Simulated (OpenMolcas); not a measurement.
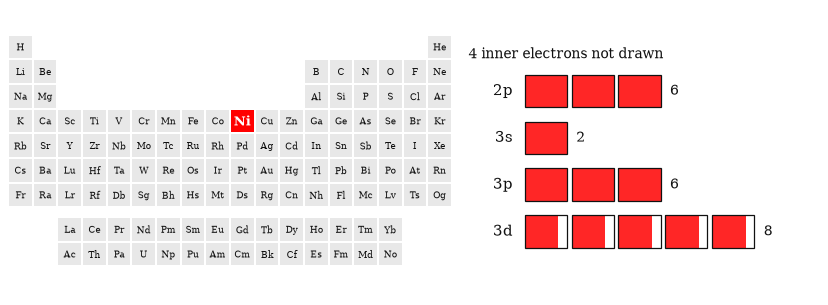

Left, the place of nickel in the periodic table; right, the outer shells of the leading configuration of the lowest level: a box for each of the 2l + 1 orbitals, shaded by the share of the shell that is filled, with the electron count at the right.

**Multiconfigurational calculation, with input and output: Ni²⁺ complex**

Ni²⁺ with 6 ligands (Cl; tetragonal octahedron, 2.45 Å), neutralised by 6 outer point charges of +0.67 e, whose field is part of the energies. Computed at this level: state-averaged SS-CASPT2, IPEA shift 0.25, real shift 0.3 hartree, closed shells 3s 3p of the metal and the valence shells of the ligands correlated, active space 8 electrons in the shell 3d, basis ANO-RCC-VDZP on the metal and ANO-RCC-VDZP on the ligands, DKH2 scalar Hamiltonian, spin-orbit coupling by RASSI with atomic mean-field integrals (OpenMolcas).

## Input file
```
&GATEWAY
Coord
7

Ni 0.0 0.0 0.0
Cl 2.450000 0.000000 0.000000
Cl 0.000000 2.450000 0.000000
Cl -2.450000 0.000000 0.000000
Cl 0.000000 -2.450000 0.000000
Cl 0.000000 0.000000 2.721950
Cl 0.000000 0.000000 -2.721950
Basis=Ni.ANO-RCC-VDZP,Cl.ANO-RCC-VDZP
Group=XYZ
NoMove
AngMom=0.0 0.0 0.0
AMFI
RICD
XField
3 Angstrom 0
5.650000 0.000000 0.000000 0.666667
0.000000 5.650000 0.000000 0.666667
0.000000 0.000000 5.921950 0.666667
&SEWARD
&RASSCF
FileOrb=start.orb
Symmetry=1
Spin=3
nActEl=8 0 0
Inactive=30 33
Ras2=5 0
CIRoot=10 10 1
SDav=10
CIMx=300
Iter=150 100
PrWF=0.3
OrbListing=Nothing
MaxOrb=0
LevShft=1.0
>>> COPY $Project.JobIph JOB001
&RASSCF
FileOrb=start.orb
Symmetry=1
Spin=1
nActEl=8 0 0
Inactive=30 33
Ras2=5 0
CIRoot=15 15 1
SDav=15
CIMx=300
Iter=150 100
PrWF=0.3
OrbListing=Nothing
MaxOrb=0
LevShft=1.0
>>> COPY $Project.JobIph JOB002
&RASSI
NrOfJobIphs=2 10 15
1 2 3 4 5 6 7 8 9 10
1 2 3 4 5 6 7 8 9 10 11 12 13 14 15
IphNames
JOB001
JOB002
EJob
SpinOrbit
DIPRint=1.0
SOCoupling=1000.0
Subsets=2
Property=9
'ANGMOM' 1 'ANGMOM' 2 'ANGMOM' 3 'MLTPL  1' 1 'MLTPL  1' 2 'MLTPL  1' 3
'AMFI' 1 'AMFI' 2 'AMFI' 3
SOProperty=3
'ANGMOM' 1 'ANGMOM' 2 'ANGMOM' 3
>>> COPY JOB001 $Project.JobIph
&CASPT2
Multistate=10 1 2 3 4 5 6 7 8 9 10
NoMult
Frozen=17 18
IPEA=0.25
Shift=0.3
MaxIter=60
WThr=0.0 0.3 0.05
PrWF=0.5
NoMix
>>> COPY JOB002 $Project.JobIph
&CASPT2
Multistate=15 1 2 3 4 5 6 7 8 9 10 11 12 13 14 15
NoMult
Frozen=17 18
IPEA=0.25
Shift=0.3
MaxIter=60
WThr=0.0 0.3 0.05
PrWF=0.5
NoMix
```

The file start.orb holds starting orbitals from an earlier step. A driver script formed the levels outside the program, from RASSI's spin-orbit matrix and the CASPT2 energies (for multi-state variants, the effective Hamiltonian), averaged over the components of each term or state. The log and the time are those of the CASPT2 step.

Launched with:
```bash
OMP_NUM_THREADS=1 MOLCAS_MEM=2457 MOLCAS_PROJECT=a pymolcas a.inp > a.log  # once for each step of the input, in one work folder
```

## Log (extracts)
```
--- CASPT2 ---
Orbital specifications:
      -----------------------

      Symmetry species                           1   2
                                                ag  au
      Frozen orbitals                           17  18
      Inactive orbitals                         13  15
      Active orbitals                            5   0
      Secondary orbitals                        34  40
      Deleted orbitals                           0   0
      Number of basis functions                 69  73
Type of calculation                        SS-CASPT2
      Fock operator                              state-specific
      IPEA shift                                 0.25
      Real shift                                 0.30
      Imaginary shift                            0.00
      The input orbitals will be transformed to quasi-canonical
Reference energy:       -4285.9630443043
      E2 (Non-variational):      -1.3220414176
      Shift correction:          -0.1164278690
      E2 (Variational):          -1.4384692866
      Total energy:           -4287.4015135909
      Residual norm:              0.0000006048
      Reference weight:           0.72041
      Contributions to the CASPT2 correlation energy
      Active & Virtual Only:         -0.2212420320
      One Inactive Excited:          -0.2162618993
      Two Inactive Excited:          -0.8845374864
Reference energy:       -4285.9517994239
      E2 (Non-variational):      -1.3180576180
      Shift correction:          -0.1159252416
      E2 (Variational):          -1.4339828596
      Total energy:           -4287.3857822835
      Residual norm:              0.0000009138
      Reference weight:           0.72128
      Contributions to the CASPT2 correlation energy
      Active & Virtual Only:         -0.2202295896
      One Inactive Excited:          -0.2151955970
      Two Inactive Excited:          -0.8826324313
::    CASPT2 Root  1     Total energy:  -4287.40151359
::    CASPT2 Root  2     Total energy:  -4287.38578228
::    CASPT2 Root  3     Total energy:  -4287.38578229
::    CASPT2 Root  4     Total energy:  -4287.37617564
::    CASPT2 Root  5     Total energy:  -4287.37265594
::    CASPT2 Root  6     Total energy:  -4287.37010063
::    CASPT2 Root  7     Total energy:  -4287.37010063
::    CASPT2 Root  8     Total energy:  -4287.31402363
::    CASPT2 Root  9     Total energy:  -4287.30535977
::    CASPT2 Root 10     Total energy:  -4287.30535978
--- CASPT2 ---
Orbital specifications:
      -----------------------

      Symmetry species                           1   2
                                                ag  au
      Frozen orbitals                           17  18
      Inactive orbitals                         13  15
      Active orbitals                            5   0
      Secondary orbitals                        34  40
      Deleted orbitals                           0   0
      Number of basis functions                 69  73
Type of calculation                        SS-CASPT2
      Fock operator                              state-specific
      IPEA shift                                 0.25
      Real shift                                 0.30
      Imaginary shift                            0.00
      The input orbitals will be transformed to quasi-canonical
Reference energy:       -4285.8861167467
      E2 (Non-variational):      -1.3420956255
      Shift correction:          -0.1187004892
      E2 (Variational):          -1.4607961148
      Total energy:           -4287.3469128615
      Residual norm:              0.0000001504
      Reference weight:           0.71650
      Contributions to the CASPT2 correlation energy
      Active & Virtual Only:         -0.2259641384
      One Inactive Excited:          -0.2240697440
      Two Inactive Excited:          -0.8920617431
Reference energy:       -4285.8841643389
      E2 (Non-variational):      -1.3408662413
      Shift correction:          -0.1184062955
      E2 (Variational):          -1.4592725368
      Total energy:           -4287.3434368757
      Residual norm:              0.0000002763
      Reference weight:           0.71701
      Contributions to the CASPT2 correlation energy
      Active & Virtual Only:         -0.2255638122
      One Inactive Excited:          -0.2239863460
      Two Inactive Excited:          -0.8913160830
::    CASPT2 Root  1     Total energy:  -4287.34691286
::    CASPT2 Root  2     Total energy:  -4287.34343688
::    CASPT2 Root  3     Total energy:  -4287.32937525
::    CASPT2 Root  4     Total energy:  -4287.32937525
::    CASPT2 Root  5     Total energy:  -4287.32047583
::    CASPT2 Root  6     Total energy:  -4287.29500769
::    CASPT2 Root  7     Total energy:  -4287.29589755
::    CASPT2 Root  8     Total energy:  -4287.28435801
::    CASPT2 Root  9     Total energy:  -4287.28435802
::    CASPT2 Root 10     Total energy:  -4287.27445373
::    CASPT2 Root 11     Total energy:  -4287.27939471
::    CASPT2 Root 12     Total energy:  -4287.27560459
::    CASPT2 Root 13     Total energy:  -4287.27560459
::    CASPT2 Root 14     Total energy:  -4287.27112811
::    CASPT2 Root 15     Total energy:  -4287.16026752
```

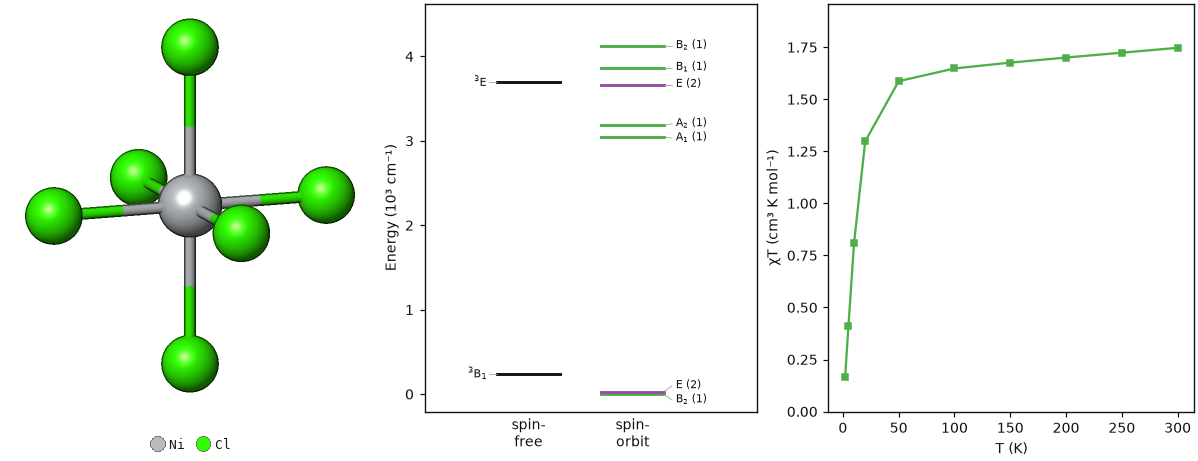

Ni²⁺ (3d⁸) with 6 ligands, Cl⁻, at 2.45 Å (arrangement: tetragonal octahedron, D4h), axial distortion 1.111, neutralised by outer point charges of +0.67 e, and its levels and susceptibility. Labels give the representation in O, Td, D4 or D3 as the site allows (double group for half-integer spin) where it could be assigned and, in brackets, the degeneracy; spin-free states, where drawn, share the zero of the spin-orbit levels. Powder susceptibility by Van Vleck's formula. The ground level is B₂, non-degenerate, 100 % from states of spin multiplicity 3. The next level lies at 29 cm⁻¹ (E). The lowest spin-free state is ³B₁, from the free-ion F term; of the same spin there follows at 3,450 cm⁻¹ (³E) above it. χT is 0.165 cm³ K mol⁻¹ at 2 K and 1.75 at 300 K, an effective moment of 3.74 μB.

## Summary

| quantity | value |
| --- | --- |
| outcome | converged |
| energy of the lowest spin-free term | −4287.40151 hartree |
| energy of the lowest spin-orbit level | −4287.40263 hartree |
| CASPT2 correlation energy | −1.4385 hartree |
| largest spread among components of a term | 0.0 cm⁻¹ |
| lowest reference weight | 0.710 |
| hardware | 1 thread of Arm Neoverse N1, 24 GiB of memory available, shared host |
| wall time | 1.7 min |
| peak memory | 0.18 GiB |

## Notes

Caveats: with a single d shell and no ligand orbitals active, the ligand field and the g values of a late 3d ion can be well off; distances are set from ionic radii, not optimised.
